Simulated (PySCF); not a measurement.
# C5H10B2Si: what the fields show

```xyz
18

B    -0.0726   -2.3412    0.6761
C     0.0481   -0.9115    0.1261
C     1.3933   -0.4434   -0.1742
C     2.4931   -0.0533   -0.4895
B     0.4044    0.1492    1.2785
Si   -0.4577    1.8166    0.7213
C    -0.8843    1.1474   -1.0229
C    -0.9760   -0.3739   -0.8826
H     0.8637   -2.9005    1.1020
H    -1.1271   -2.8499    0.7153
H     3.4592    0.2476   -0.7723
H     0.9547   -0.1675    2.2614
H     0.2969    3.0740    0.5817
H    -1.7125    2.1806    1.4080
H    -0.0823    1.4005   -1.7191
H    -1.8044    1.5416   -1.4508
H    -0.8358   -0.8634   -1.8519
H    -1.9693   -0.6465   -0.5190
```

Geometry: GFN2-xTB.

Level of theory: wB97X-D/def2-SVPD, SCF density, gas phase in PySCF.

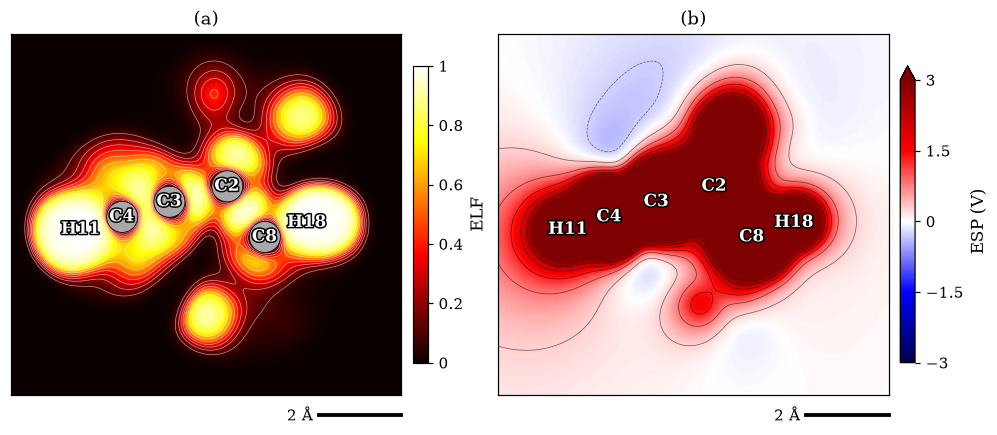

Figure 1. (a) electron localisation function; (b) electrostatic potential on the plane of atoms C3, C2 and C8. Grey discs cover the atomic cores in the ELF map.

Q: Describe what can be read from this map.

A: The plane passes through C and H nuclei. C–C (1.21 Å): the ELF peaks at about 0.85 between the atoms (a multiple bond). C–H (1.05 Å): the ELF climbs to about 1 towards the hydrogen, as it does in any bond to H; an ordinary covalent bond to hydrogen. In this plane, outside the dense part of the molecule, the potential is most negative (−0.4 V) near C3.

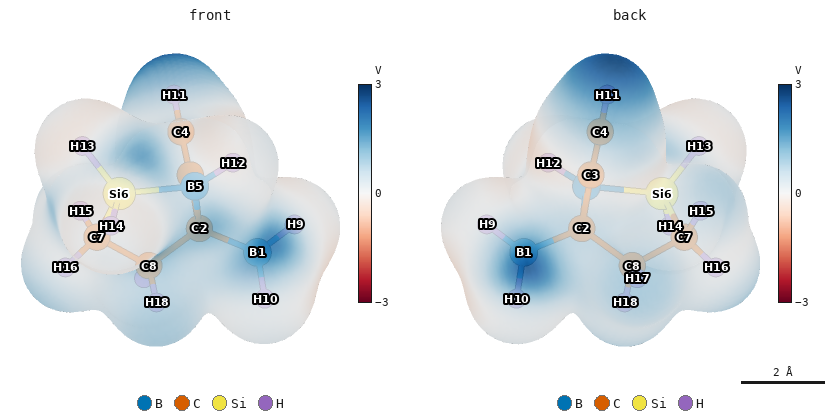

Figure 2. The electrostatic potential painted on the density surface at 0.004 e/bohr³, seen from the front and from behind; red is negative and blue positive.

Q: Which sites attract a positive test charge, and which a negative one?

A: A positive charge is drawn to the negative regions and a negative charge to the positive ones. The most negative region (about −0.4 V) lies over C3 and C4, the most positive (about +2.6 V) over B1 and H11.

Q: What dipole moment does the calculation give?

A: Its dipole moment is 1.72 D.

The TDDFT wB97X-D/def2-SVPD run behind this (18 atoms in its input) took 3.1 min (wall time) on one thread of Intel Xeon at 2.5 GHz, with a peak memory of 1.1 GiB. The host was shared with other jobs, which can slow a run.
